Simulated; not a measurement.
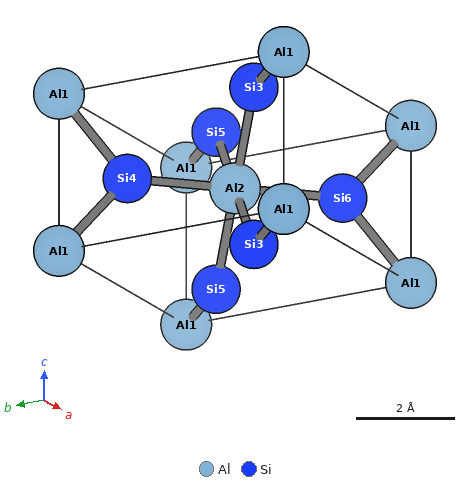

Fig. 1: The structure as given in the input (ball-and-stick view of the cell of the calculation, seen at an oblique angle; atoms are numbered from 1 in the order of the input). Near neighbours in the crystal (not all of them lie inside the picture): Al has 6 Si at 2.24 to 2.29 Å; Si has 3 Al at 2.24 to 2.29 Å.

# Single-point calculation, with input and output: AlSi₂

- system: AlSi₂ (6 atoms in the cell)
- method: DFT PBE, scalar-relativistic, plane waves, PAW, no spin polarisation

The structure was made by swapping elements on the sites of another compound; it need not be a known phase. It belongs to a series of runs on one base structure; here: rutile type (P4_2/mnm, No. 136). Figures and captions count atoms from 1; the log counts them from 0 in places.

Input:
```yaml
crystal:
  lattice:
    - [5.288691421, 0.0, 0.0]
    - [0.0, 5.288691421, 0.0]
    - [0.0, 0.0, 3.4064514398]
  atoms:
    - { symbol: Al, position: [0.0, 0.0, 0.0] }
    - { symbol: Al, position: [0.5, 0.5, 0.5] }
    - { symbol: Si, position: [0.306, 0.306, 0.0] }
    - { symbol: Si, position: [0.194, 0.806, 0.5] }
    - { symbol: Si, position: [0.694, 0.694, 0.0] }
    - { symbol: Si, position: [0.806, 0.194, 0.5] }
basis:
  ecutwfc: 420
kpoints:
  mp_grid: { grid: [4, 4, 6] }
hamiltonian:
  xc: pbe
scf:
  occupations: { method: gaussian, width: 0.1 }
  lower_state_search: "off"
output:
  forces: true
  stress: true
  eigenvalues: true
```

Hardware: 1 thread of Arm Neoverse V1, 24 GiB of memory available, shared host.

Launch command:
```bash
dft run input.yaml --threads 1 --pin off --max-ram 2560MiB --backend cpu --events-out ev --progress --plain --runs-dir out
```

The program's output:
```
Engine: dft, aarch64-unknown-linux-gnu
Pseudopotentials: kind: paw
Pseudopotential: Al, paw, valence charge 3, recommended cutoff 420 eV (normal), Al.paw
Pseudopotential: Si, paw, valence charge 4, recommended cutoff 420 eV (normal), Si.paw
Functional definition: PBE
  parameter kappa = 0.804
  parameter beta = 0.06672455060314922
  exchange = pbe_x(kappa = kappa, mu = beta*pi^2/3)
  correlation = pbe_c(beta = beta)
Crystal: 6 atoms, lattice volume = 95.279 Å³
Basis set: ecut = 420 eV, 1875 PW (Γ), exchange–correlation on 72×72×48 points (8 copies of the dense FFT grid, shifted against one another)
Bands: 17, of which v1, the nominal top of the filled ones, is band 11 counted from 1 (10 counted from 0)
Symmetry: 16 space group operations
Space group: P42/mnm (ITA 136), of the structure as read, at distance tolerance 4.6e-5 Å
k-points: 24 of 96
Non-local potential: Al, projectors of the file, l = 0: 2, l = 1: 2, l = 2: 1
Non-local potential: Si, projectors of the file, l = 0: 2, l = 1: 2, l = 2: 2
PAW form: soft (Blöchl's): semilocal exchange-correlation on the pseudo side does not see the compensation charge
PAW one-centre angular grid: Al, 110 points (default); XC on 64 Gauss nodes
PAW one-centre angular grid: Si, 110 points (default); XC on 64 Gauss nodes
Initial density: superposition of atomic densities (neutral atoms: chi_scale 0, normalization atom), corrected by the library's trained network
Initial wavefunctions: pseudopotential atomic-orbital guess
Functional: x = pbe(κ = 0.804, μ = 0.2195149727645171), c = pbe(β = 0.06672455060314922)
SCF iter   1: F=—  HF=-3610.487612 eV  |F-HF|=—  |Δ(HF+E_count)|=         —  Δρ=4.55e-3  dr2=2.74e-2  ethr=1.77e-3  ⟨swp⟩=7.0  Hψ=2670  notcnv=0  defer=1
preconditioner: auto → none  [insulator: Δε(μ)=0.108 eV  Ē_g=7.337 eV  σ=0.100 eV  W_gap=0.51  n_scr=10 (ndim 8)  ℏωp=17.8 eV  f_vac=0.000  D(μ)=2.11/eV (n_scr^D=10)  ε∞_Penn≈6.9]
SCF iter   2: F=—  HF=-3610.480514 eV  |F-HF|=—  |Δ(HF+E_count)|=   7.10e-3  Δρ=1.43e-3  dr2=1.93e-3  ethr=1.24e-4  ⟨swp⟩=2.2  Hψ=832  notcnv=0  defer=1
SCF iter   3: F=—  HF=-3610.480391 eV  |F-HF|=—  |Δ(HF+E_count)|=   1.23e-4  Δρ=3.90e-4  dr2=1.08e-4  ethr=8.78e-6  ⟨swp⟩=2.2  Hψ=657  notcnv=0  defer=1
SCF iter   4: F=—  HF=-3610.480431 eV  |F-HF|=—  |Δ(HF+E_count)|=   4.00e-5  Δρ=9.81e-5  dr2=5.85e-6  ethr=4.90e-7  ⟨swp⟩=2.0  Hψ=630  notcnv=0  defer=1
SCF iter   5: F=—  HF=-3610.480338 eV  |F-HF|=—  |Δ(HF+E_count)|=   9.29e-5  Δρ=6.94e-6  dr2=2.58e-8  ethr=2.66e-8  ⟨swp⟩=2.7  Hψ=655  notcnv=0  defer=1
SCF iter   6: F=-3610.480339 eV  HF=-3610.480339 eV  |F-HF|=5.49e-10  |Δ(HF+E_count)|=   2.64e-8  Δρ=1.05e-6  dr2=5.50e-10  ethr=1.17e-10  ⟨swp⟩=6.0  Hψ=1985  notcnv=0
SCF 1 converged in 6 iterations: F = -3610.480339 eV  dr2 = 5.50e-10
  greatest PAW one-centre occupation: 0.718 electrons in one spin orbital (limit 2), on the Si atom at site 5 (counted from 0), in its partial waves of l = 0
```

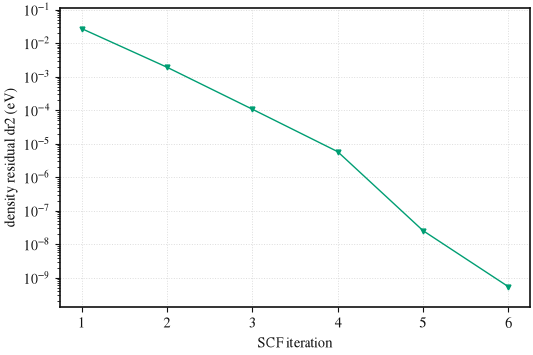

Fig. 2: Convergence of the self-consistent field: density residual dr2 against the SCF iteration. The residual falls at every step.

```
SCF converged after 6 iterations
Free energy (F): -3610.480339 eV
Harris-Foulkes:  -3610.480339 eV  (|F-HF|=5.49e-10)
Internal energy: -3610.469835 eV  (E = F + TS)
E sigma→0 (E₀):  -3610.475087 eV
Entropy (-TS):   -0.010504 eV (-1.751 meV/atom)
Fermi energy:    8.432514 eV
--- Per-component energies (eV) ---
  E_band       = 72.911103
  E_kinetic    = 222.683597
  E_local      = -55.917759  (includes V_loc(G=0)·N_el)
  E_nonlocal   = 134.778003
  E_hartree    = 21.479702
  E_xc         = -307.554230
  E_vxc        = -253.800320  (∫ρ·V_xc dr)
  E_paw        = -2986.912652  (= ΣΔE_a)
  E_vpaw       = -17.791835  (= ΣTr[D̂ρ^β])
  E_aug_tail   = 0.000024  (compensation charges beyond the density's cutoff)
  E_ewald      = -639.026521
  E_smearing   = -0.010504  (= −TS)
  E_closure    = 0.000000  (closes the sum)
  Σ components = -3610.480339   (vs F -3610.480339, Δ=0.00e0)
--- Forces (eV/Å), atoms counted from 1 ---
  atom   1  Al    -0.00000000    -0.00000000     0.00000000
  atom   2  Al    -0.00000000     0.00000000     0.00000000
  atom   3  Si    -1.28331534    -1.28331534     0.00000000
  atom   4  Si     1.28331534    -1.28331534     0.00000000
  atom   5  Si     1.28331534     1.28331534     0.00000000
  atom   6  Si    -1.28331534     1.28331534     0.00000000
  max |Σ_I F_I| component: 4.44e-16 eV/Å
--- Stress (GPa, compression-positive) ---
       27.362161       0.000000       0.000000
        0.000000      27.362161       0.000000
        0.000000       0.000000      46.812102
  P = ⅓ Tr σ = 33.8455 GPa (338.455 kbar)
--- Band table (eV; the first three rows and the last of 24) ---
  k-point 0: bands = ["-4.4426", "-0.7306", "0.2465", "0.2465", "4.0294", "4.5637", "5.3159", "5.3159", "6.5621", "7.1731", "9.5394", "9.8534", "10.4450", "10.4450", "12.8906", "12.8906", "12.9361"]
  k-point 1: bands = ["-4.1029", "-0.4183", "0.5480", "0.5480", "3.4738", "4.3636", "5.6062", "5.6062", "5.9036", "6.4765", "8.4989", "8.4989", "8.8391", "12.0345", "12.2804", "12.2804", "12.4329"]
  k-point 2: bands = ["-3.0946", "0.2126", "1.2908", "1.3920", "1.3920", "4.3683", "5.3631", "5.7892", "5.7892", "6.6018", "6.7025", "6.7025", "8.9566", "9.2874", "10.1235", "10.1235", "11.1098"]
  k-point 23: bands = ["-0.4071", "-0.4071", "1.0271", "1.0271", "1.3076", "1.3076", "3.1205", "3.1205", "8.6227", "8.6227", "8.9849", "8.9849", "9.9486", "9.9486", "10.8361", "10.8361", "13.4071"]
```

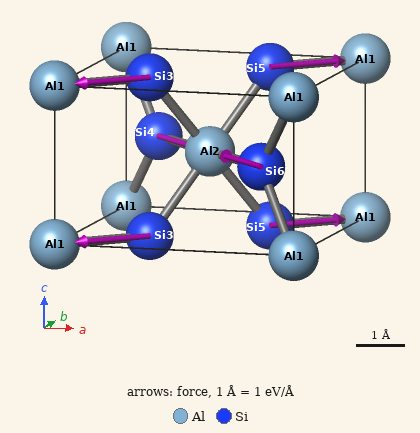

Fig. 3: Forces on the atoms as pink arrows (ball-and-stick view of the cell of the calculation, seen slightly off an axis; atoms are numbered from 1 in the order of the input). The largest act on all 4 Si atoms (1.81 eV/Å). The geometry is not a stationary point of this energy.

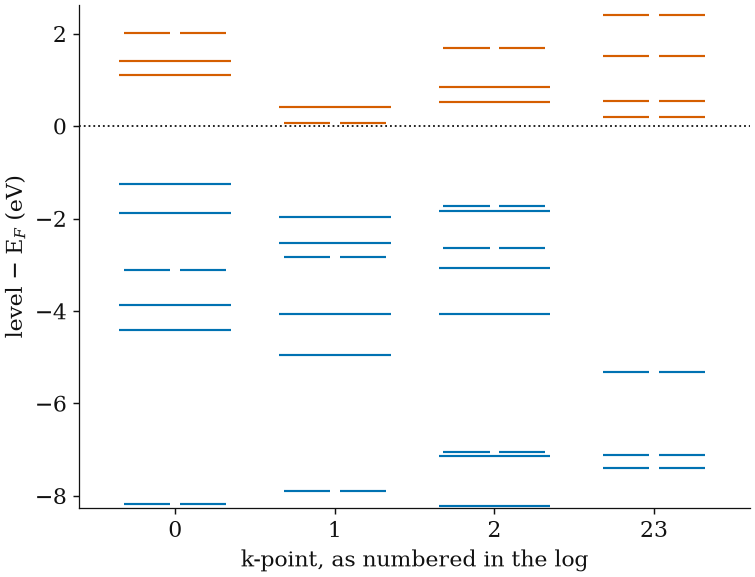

Fig. 4: Kohn–Sham levels near the Fermi level (dotted) at the few k-points that the log prints; levels within 0.02 eV of each other stand side by side. The system is metallic on the full mesh.

Results in brief:

| quantity | value |
| --- | --- |
| outcome | converged |
| space group (tolerance 0.01 Å) | P4₂/mnm (136) |
| electrons treated | 22 |
| free energy | −3610.4803 eV |
| Fermi energy | 8.433 eV |
| gap on the k-point mesh | none (metallic) |
| pressure | 33.85 GPa |
| largest force (length of the vector) | 1.815 eV/Å |
| wall time | 3.2 s |
| peak memory | 0.32 GiB |

The cell is under a pressure of 34 GPa at this level, so it is not at its equilibrium volume.
